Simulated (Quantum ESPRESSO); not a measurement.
# 2H-MoSe2, 1 layer, stepped through biaxial strain, part 4 of 7

What law, if any, do the results for 2H-MoSe2, 1 layer follow against biaxial strain?

Quantum ESPRESSO 7.5; plane-wave DFT, PBE, GBRV ultrasoft pseudopotentials.

So far. Step 2 (Relaxing cell and ions of the reference):  The last row is no step: it is a fresh SCF in the final cell with a new plane-wave basis, +0 meV from the row before. Step 3 (Relaxing the ions, -4 %): The relaxation lowers the energy by 14 meV an atom.

### 6. Band structure, -4 %

Bands along a path place the edges.

The input, m0.bands.in:

```
&control
  prefix = 'm0.bands'
  outdir = './out'
  pseudo_dir = './pseudo'
  calculation = 'bands'
/
&system
  ibrav = 0
  nat = 3
  ntyp = 2
  ecutwfc = 40
  ecutrho = 200
  occupations = 'smearing'
  smearing = 'fd'
  degauss = 0.002
  nbnd = 19
/
&electrons
  conv_thr = 1e-07
  mixing_beta = 0.4
  electron_maxstep = 120
  mixing_mode = 'plain'
/
ATOMIC_SPECIES
  Se  78.9710  se_pbe_v1.uspp.F.UPF
  Mo  95.9500  mo_pbe_v1.uspp.F.UPF
CELL_PARAMETERS angstrom
  3.18560168544000 0.00000000000000 0.00000000000000
  -1.59280084224000 2.75881198560000 0.00000000000000
  0.00000000000000 0.00000000000000 18.53106367400000
ATOMIC_POSITIONS crystal
  Se  0.333333333300 0.666666666700 0.407298071600
  Mo  0.000000000000 0.000000000000 0.500000000000
  Se  0.333333333300 0.666666666700 0.592701928400
K_POINTS crystal_b
4
  0.0000000000 0.0000000000 0.0000000000 12
  0.5000000000 0.0000000000 0.0000000000 12
  0.3333333333 0.3333333333 0.0000000000 12
  0.0000000000 0.0000000000 0.0000000000 1
```

Started as:

```
cp -r out/m0.scf.save out/m0.bands.save
cp out/m0.scf.xml out/m0.bands.xml
OMP_NUM_THREADS=1 mpirun -n 4 pw.x -nk 4 -in m0.bands.in > m0.bands.out
```

Log:

```text
[banner, memory and clock lines left out]
Program PWSCF v.7.5 starts

          URL

     Atomic positions and unit cell read from directory:
     ./out/m0.bands.save/

     Message from routine setup:
     using ibrav=0 with symmetry is DISCOURAGED, use correct ibrav instead

     G-vector sticks info

     bravais-lattice index     =            0
     lattice parameter (alat)  =       6.0199  a.u.
     unit-cell volume          =    1099.0325 (a.u.)^3
     number of atoms/cell      =            3
     number of atomic types    =            2
     number of electrons       =        26.00
     number of Kohn-Sham states=           19
     kinetic-energy cutoff     =      40.0000  Ry
     charge density cutoff     =     200.0000  Ry
     Exchange-correlation= SLA  PW   PBE  PBE
                           (   1   4   3   4   0   0   0)

     celldm(1)=   6.019915  celldm(2)=   0.000000  celldm(3)=   0.000000
     celldm(4)=   0.000000  celldm(5)=   0.000000  celldm(6)=   0.000000

     crystal axes: (cart. coord. in units of alat)
               a(1) = (   1.000000   0.000000   0.000000 )
               a(2) = (  -0.500000   0.866025   0.000000 )
               a(3) = (   0.000000   0.000000   5.817131 )

     reciprocal axes: (cart. coord. in units 2 pi/alat)
               b(1) = (  1.000000  0.577350 -0.000000 )
               b(2) = (  0.000000  1.154701  0.000000 )
               b(3) = (  0.000000 -0.000000  0.171906 )

     PseudoPot. # 1 for Se read from file:
     ./pseudo/se_pbe_v1.uspp.F.UPF
     Pseudo is Ultrasoft + core correction, Zval =  6.0
     Generated by new atomic code, or converted to UPF format
     Using radial grid of  877 points,  6 beta functions with:
                l(1) =   0
                l(2) =   0
                l(3) =   1
                l(4) =   1
                l(5) =   2
                l(6) =   2
     Q(r) pseudized with  8 coefficients,  rinner =    1.300   1.300   1.300
                                                       1.300   1.300

     PseudoPot. # 2 for Mo read from file:
     ./pseudo/mo_pbe_v1.uspp.F.UPF
     Pseudo is Ultrasoft + core correction, Zval = 14.0
     Generated by new atomic code, or converted to UPF format
     Using radial grid of  889 points,  6 beta functions with:
                l(1) =   0
                l(2) =   0
                l(3) =   1
                l(4) =   1
                l(5) =   2
                l(6) =   2
     Q(r) pseudized with  6 coefficients,  rinner =    1.000   1.000   1.000
                                                       1.000   1.000

     atomic species   valence    mass     pseudopotential
     Se                6.00    78.97100     Se( 1.00)
     Mo               14.00    95.95000     Mo( 1.00)

     12 Sym. Ops. (no inversion) found

   Cartesian axes

     site n.     atom                  positions (alat units)
         1        Se     tau(   1) = (   0.0000000   0.5773503   2.3693064  )
         2        Mo     tau(   2) = (   0.0000000   0.0000000   2.9085657  )
         3        Se     tau(   3) = (   0.0000000   0.5773503   3.4478250  )

     number of k points=    37  Fermi-Dirac smearing, width (Ry)=  0.0020
                       cart. coord. in units 2pi/alat
        k(    1) = (   0.0000000   0.0000000   0.0000000), wk =   0.0540541
        k(    2) = (   0.0416667   0.0240563   0.0000000), wk =   0.0540541
        k(    3) = (   0.0833333   0.0481125   0.0000000), wk =   0.0540541
        k(    4) = (   0.1250000   0.0721688   0.0000000), wk =   0.0540541
        k(    5) = (   0.1666667   0.0962250   0.0000000), wk =   0.0540541
        k(    6) = (   0.2083333   0.1202813   0.0000000), wk =   0.0540541
        k(    7) = (   0.2500000   0.1443376   0.0000000), wk =   0.0540541
        k(    8) = (   0.2916667   0.1683938   0.0000000), wk =   0.0540541
        k(    9) = (   0.3333333   0.1924501   0.0000000), wk =   0.0540541
        k(   10) = (   0.3750000   0.2165064   0.0000000), wk =   0.0540541
        k(   11) = (   0.4166667   0.2405626   0.0000000), wk =   0.0540541
        k(   12) = (   0.4583333   0.2646189   0.0000000), wk =   0.0540541
        k(   13) = (   0.5000000   0.2886751   0.0000000), wk =   0.0540541
        k(   14) = (   0.4861111   0.3127314   0.0000000), wk =   0.0540541
        k(   15) = (   0.4722222   0.3367877   0.0000000), wk =   0.0540541
        k(   16) = (   0.4583333   0.3608439   0.0000000), wk =   0.0540541
        k(   17) = (   0.4444444   0.3849002   0.0000000), wk =   0.0540541
        k(   18) = (   0.4305556   0.4089564   0.0000000), wk =   0.0540541
        k(   19) = (   0.4166667   0.4330127   0.0000000), wk =   0.0540541
        k(   20) = (   0.4027778   0.4570690   0.0000000), wk =   0.0540541
        k(   21) = (   0.3888889   0.4811252   0.0000000), wk =   0.0540541
        k(   22) = (   0.3750000   0.5051815   0.0000000), wk =   0.0540541
        k(   23) = (   0.3611111   0.5292377   0.0000000), wk =   0.0540541
        k(   24) = (   0.3472222   0.5532940   0.0000000), wk =   0.0540541
        k(   25) = (   0.3333333   0.5773503   0.0000000), wk =   0.0540541
        k(   26) = (   0.3055556   0.5292377   0.0000000), wk =   0.0540541
        k(   27) = (   0.2777778   0.4811252   0.0000000), wk =   0.0540541
        k(   28) = (   0.2500000   0.4330127   0.0000000), wk =   0.0540541
        k(   29) = (   0.2222222   0.3849002   0.0000000), wk =   0.0540541
        k(   30) = (   0.1944444   0.3367877   0.0000000), wk =   0.0540541
        k(   31) = (   0.1666667   0.2886751   0.0000000), wk =   0.0540541
        k(   32) = (   0.1388889   0.2405626   0.0000000), wk =   0.0540541
        k(   33) = (   0.1111111   0.1924501   0.0000000), wk =   0.0540541
        k(   34) = (   0.0833333   0.1443376   0.0000000), wk =   0.0540541
        k(   35) = (   0.0555556   0.0962250   0.0000000), wk =   0.0540541
        k(   36) = (   0.0277778   0.0481125   0.0000000), wk =   0.0540541
        k(   37) = (   0.0000000   0.0000000   0.0000000), wk =   0.0540541

     Dense  grid:    52579 G-vectors     FFT dimensions: (  27,  27, 160)

     Smooth grid:    37461 G-vectors     FFT dimensions: (  25,  25, 144)

     The potential is recalculated from file :
     ./out/m0.bands.save/charge-density

     negative rho (up, down):  2.328E-03 0.000E+00
     Starting wfcs are   21 randomized atomic wfcs

     Band Structure Calculation
     Davidson diagonalization with overlap

     ethr =  3.85E-10,  avg # of iterations = 59.6

     End of band structure calculation

          k = 0.0000 0.0000 0.0000 (  4619 PWs)   bands (ev):

   -60.1938 -34.4151 -34.1041 -34.1041 -14.0054 -13.0642  -5.1401  -1.7660
[...]
4.0534   5.0971   5.4818

          k = 0.1667 0.0962 0.0000 (  4673 PWs)   bands (ev):

   -60.1846 -34.3960 -34.1960 -34.1251 -13.5807 -12.8093  -4.6440  -2.3880
    -2.2640  -0.8870  -0.8492  -0.5004  -0.2164   2.5797   3.0873   3.3892
     4.2082   5.3309   5.7248

          k = 0.2083 0.1203 0.0000 (  4675 PWs)   bands (ev):

   -60.1802 -34.3868 -34.2397 -34.1352 -13.3576 -12.6759  -4.4284  -2.6822
    -2.6732  -1.0862  -0.7453  -0.6816  -0.3175   2.3248   3.1083   3.1883
     4.3535   5.6235   6.0281

          k = 0.2500 0.1443 0.0000 (  4670 PWs)   bands (ev):

   -60.1754 -34.3769 -34.2864 -34.1460 -13.1015 -12.5237  -4.2601  -3.0586
    -3.0227  -1.3171  -1.0096  -0.4621  -0.4582   2.2303   3.0144   3.2444
     4.4759   5.9725   6.3847

          k = 0.2917 0.1684 0.0000 (  4686 PWs)   bands (ev):

   -60.1707 -34.3670 -34.3327 -34.1568 -12.8240 -12.3604  -4.2655  -3.3968
    -3.3095  -1.5290  -1.2425  -0.5785  -0.2481   2.2765   2.8869   3.4476
     4.5702   6.3715   6.7814

          k = 0.3333 0.1925 0.0000 (  4702 PWs)   bands (ev):

   -60.1663 -34.3756 -34.3577 -34.1669 -12.5411 -12.1965  -4.5160  -3.7762
    -3.3664  -1.7124  -1.4223  -0.6150  -0.0604   2.4203   2.8175   3.6719
     4.6374   6.8052   7.1893

          k = 0.3750 0.2165 0.0000 (  4700 PWs)   bands (ev):

   -60.1624 -34.4122 -34.3497 -34.1755 -12.2739 -12.0449  -4.8629  -4.1236
    -3.3618  -1.8609  -1.5491  -0.5488   0.0850   2.6198   2.8047   3.8784
     4.6816   7.2096   7.4227

          k = 0.4167 0.2406 0.0000 (  4702 PWs)   bands (ev):

   -60.1595 -34.4401 -34.3436 -34.1820 -12.0492 -11.9205  -5.1777  -4.4025
    -3.3697  -1.9698  -1.6310  -0.4203   0.1823   2.8306   2.8353   4.0378
     4.7083   6.7996   7.6721

          k = 0.4583 0.2646 0.0000 (  4694 PWs)   bands (ev):

   -60.1577 -34.4576 -34.3398 -34.1862 -11.8971 -11.8381  -5.3933  -4.5832
    -3.3857  -2.0363  -1.6764  -0.3011   0.2356   2.8652   3.0147   4.1348
     4.7222   6.3823   7.8802

          k = 0.5000 0.2887 0.0000 (  4696 PWs)   bands (ev):

   -60.1570 -34.4636 -34.3385 -34.1876 -11.8429 -11.8092  -5.4700  -4.6458
    -3.3933  -2.0586  -1.6909  -0.2534   0.2523   2.8806   3.0880   4.1668
     4.7265   6.2238   7.9428

          k = 0.4861 0.3127 0.0000 (  4698 PWs)   bands (ev):

   -60.1570 -34.4627 -34.3383 -34.1893 -11.8384 -11.8060  -5.4586  -4.6448
    -3.3879  -2.0845  -1.6809  -0.3195   0.2656   2.8712   3.1078   4.1882
     4.6625   6.2324   8.0314

          k = 0.4722 0.3368 0.0000 (  4710 PWs)   bands (ev):

   -60.1568 -34.4602 -34.3379 -34.1945 -11.8252 -11.7963  -5.4246  -4.6420
    -3.3721  -2.1522  -1.6594  -0.4963   0.2909   2.8496   3.1584   4.2503
     4.4920   6.2578   8.2667

          k = 0.4583 0.3608 0.0000 (  4710 PWs)   bands (ev):

   -60.1564 -34.4559 -34.3372 -34.2029 -11.8036 -11.7806  -5.3684  -4.6386
    -3.3472  -2.2441  -1.6394  -0.7504   0.3132   2.8234   3.2262   4.2542
     4.3527   6.2991   8.4797

          k = 0.4444 0.3849 0.0000 (  4704 PWs)   bands (ev):

   -60.1560 -34.4501 -34.3363 -34.2143 -11.7747 -11.7597  -5.2907  -4.6364
    -3.3156  -2.3461  -1.6284  -1.0565   0.3313   2.7942   3.3028   3.9989
     4.4771   6.3561   8.6841

          k = 0.4306 0.4090 0.0000 (  4720 PWs)   bands (ev):

   -60.1555 -34.4428 -34.3352 -34.2282 -11.7398 -11.7345  -5.1925  -4.6376
    -3.2807  -2.4468  -1.6297  -1.3940   0.3496   2.7607   3.3838   3.7450
     4.6220   6.4290   8.7808

          k = 0.4167 0.4330 0.0000 (  4736 PWs)   bands (ev):

   -60.1549 -34.4340 -34.3340 -34.2442 -11.7064 -11.7005  -5.0751  -4.6445
    -3.2475  -2.5369  -1.7439  -1.6442   0.3729   2.7212   3.4665   3.5115
     4.7754   6.5181   8.8782

          k = 0.4028 0.4571 0.0000 (  4732 PWs)   bands (ev):

   -60.1543 -34.4240 -34.3328 -34.2616 -11.6769 -11.6589  -4.9404  -4.6585
    -3.2240  -2.6092  -2.0870  -1.6714   0.4043   2.6748   3.3088   3.5491
     4.9265   6.6240   8.9512

          k = 0.3889 0.4811 0.0000 (  4742 PWs)   bands (ev):

   -60.1537 -34.4129 -34.3316 -34.2799 -11.6480 -11.6176  -4.7908  -4.6796
    -3.2254  -2.6592  -2.3982  -1.7091   0.4445   2.6230   3.1431   3.6294
     5.0653   6.7463   8.5994

          k = 0.3750 0.5052 0.0000 (  4738 PWs)   bands (ev):

   -60.1532 -34.4009 -34.3305 -34.2982 -11.6216 -11.5795  -4.7056  -4.6307
    -3.2816  -2.6862  -2.6375  -1.7535   0.4908   2.5696   3.0172   3.7036
     5.1829   6.8846   8.2372

          k = 0.3611 0.5292 0.0000 (  4744 PWs)   bands (ev):

   -60.1528 -34.3887 -34.3297 -34.3155 -11.6001 -11.5478  -4.7319  -4.4683
    -3.4155  -2.7680  -2.6940  -1.7980   0.5365   2.5216   2.9311   3.7662
     5.2717   7.0375   7.9047

          k = 0.3472 0.5533 0.0000 (  4750 PWs)   bands (ev):

   -60.1525 -34.3777 -34.3300 -34.3291 -11.5857 -11.5262  -4.7525  -4.3259
    -3.5759  -2.8144  -2.6906  -1.8331   0.5719   2.4876   2.8824   3.8098
     5.3266   7.2026   7.6221

          k = 0.3333 0.5774 0.0000 (  4752 PWs)   bands (ev):

   -60.1524 -34.3723 -34.3365 -34.3289 -11.5805 -11.5182  -4.7608  -4.2615
    -3.6535  -2.8236  -2.6870  -1.8474   0.5858   2.4753   2.8673   3.8261
     5.3449   7.3390   7.4440

          k = 0.3056 0.5292 0.0000 (  4744 PWs)   bands (ev):

   -60.1529 -34.3856 -34.3299 -34.3177 -11.6045 -11.5564  -4.7165  -4.4279
    -3.4116  -2.8052  -2.7143  -1.7770   0.5238   2.5154   2.9156   3.7554
     5.2769   7.1654   7.7982

          k = 0.2778 0.4811 0.0000 (  4732 PWs)   bands (ev):

   -60.1544 -34.3976 -34.3330 -34.2875 -11.6814 -11.6808  -4.5884  -4.5629
    -3.0644  -2.7837  -2.7123  -1.5784   0.3673   2.5501   3.0226   3.5813
     5.1052   7.2506   8.2176

          k = 0.2500 0.4330 0.0000 (  4714 PWs)   bands (ev):

   -60.1570 -34.3970 -34.3385 -34.2564 -11.8945 -11.8080  -4.5941  -4.2866
    -2.9800  -2.8420  -2.3600  -1.3083   0.1983   2.4361   3.1248   3.4078
     4.8998   7.5541   8.2152

          k = 0.2222 0.3849 0.0000 (  4696 PWs)   bands (ev):

   -60.1608 -34.3821 -34.3463 -34.2264 -12.1780 -11.9753  -4.4541  -3.8981
    -3.0577  -2.8435  -1.9076  -1.0192   0.0803   2.2012   3.1590   3.2503
     4.7338   7.5102   7.8704

          k = 0.1944 0.3368 0.0000 (  4680 PWs)   bands (ev):

   -60.1655 -34.3561 -34.3536 -34.1987 -12.5029 -12.1670  -4.2368  -3.4393
    -3.1805  -2.7467  -1.4721  -0.7490   0.0033   2.0093   3.0841   3.1019
     4.6358   6.9242   7.3139

          k = 0.1667 0.2887 0.0000 (  4682 PWs)   bands (ev):

   -60.1709 -34.3673 -34.3141 -34.1739 -12.8389 -12.3660  -4.1144  -3.1843
    -3.0217  -2.4659  -1.0927  -0.5255  -0.1013   1.9840   2.9654   2.9983
     4.5662   6.3791   6.7896

          k = 0.1389 0.2406 0.0000 (  4676 PWs)   bands (ev):

   -60.1765 -34.3790 -34.2676 -34.1527 -13.1601 -12.5574  -4.2460  -2.9090
    -2.7307  -1.9625  -0.8392  -0.3650  -0.2253   2.1294   2.9225   2.9863
     4.4688   5.9065   6.3189

          k = 0.1111 0.1925 0.0000 (  4680 PWs)   bands (ev):

   -60.1819 -34.3904 -34.2189 -34.1352 -13.4467 -12.7288  -4.4993  -2.4863
    -2.4779  -1.3956  -0.8389  -0.2707  -0.2342   2.3984   2.9379   3.1761
     4.3212   5.5131   5.9153

          k = 0.0833 0.1443 0.0000 (  4650 PWs)   bands (ev):

   -60.1868 -34.4005 -34.1735 -34.1215 -13.6835 -12.8709  -4.7546  -2.2271
    -2.0461  -0.9999  -0.8929  -0.2329  -0.1814   2.7903   3.0847   3.4513
     4.1379   5.2014   5.5902

          k = 0.0556 0.0962 0.0000 (  4658 PWs)   bands (ev):

   -60.1905 -34.4084 -34.1366 -34.1119 -13.8600 -12.9769  -4.9615  -1.9974
    -1.6632  -1.1608  -0.5277  -0.2331  -0.1638   3.2715   3.3530   3.7061
     3.9561   4.9701   5.3522

          k = 0.0278 0.0481 0.0000 (  4627 PWs)   bands (ev):

   -60.1929 -34.4134 -34.1125 -34.1061 -13.9687 -13.0422  -5.0944  -1.8290
    -1.3999  -1.2683  -0.3215  -0.2485  -0.1693   3.6413   3.7254   3.8214
     3.8765   4.8149   5.2057

          k = 0.0000 0.0000 0.0000 (  4619 PWs)   bands (ev):

   -60.1938 -34.4151 -34.1041 -34.1041 -14.0054 -13.0642  -5.1401  -1.7660
    -1.3055  -1.3055  -0.2571  -0.2571  -0.1740   3.7716   3.7716   3.9354
     3.9354   4.7498   5.1554

     XML data file, pseudopotentials, collected wavefunctions

                                        0.00s GPU  (     600 calls)
```

It took 24 s on 4 MPI ranks of Arm Neoverse V1, shared host; peak memory 0.28 GiB; 95 s of CPU time.

This step gave:

```
valence top, on the run's zero : 0.5858 eV
```

Band numbers count within the set of bands kept for display. Electronic bands along the path, in eV, zero at the highest filled level of the SCF mesh; v1 is the highest filled band, c1 the lowest empty one:

```
point     v4     v3     v2     v1    c1    c2    c3    c4
    Γ  -1.89  -0.84  -0.84  -0.76  3.19  3.19  3.35  3.35
    M  -2.64  -2.28  -0.84  -0.33  2.29  2.50  3.58  4.14
    K  -3.41  -3.27  -2.43   0.00  1.89  2.28  3.24  4.76
    Γ  -1.89  -0.84  -0.84  -0.76  3.19  3.19  3.35  3.35
```

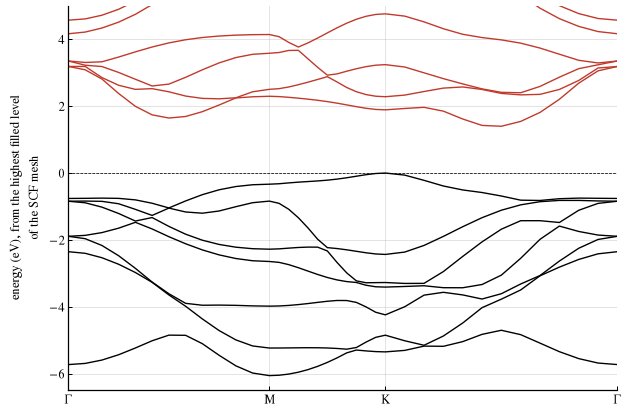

Electronic bands along the path; lines of filled and empty bands in two colours.

Along this path the valence top lies at K and the conduction bottom between K and Γ.

[end of part 4 of 7]

[Logs are printed without paths, hosts, clocks, repeated set-up lines and the standing remarks that a program may print on its own settings, such as how far it seeks lower states.]

[Hosts, paths, dates, database ids (printed as entryN), source tags and the programs' standing remarks are cut or masked in the printed files.]

[Maps of the electrostatic potential energy from the unnamed code leave out the sawtooth potential of an applied field or a dipole correction, so their vacuum need not be flat; planar profiles and work functions include it.]
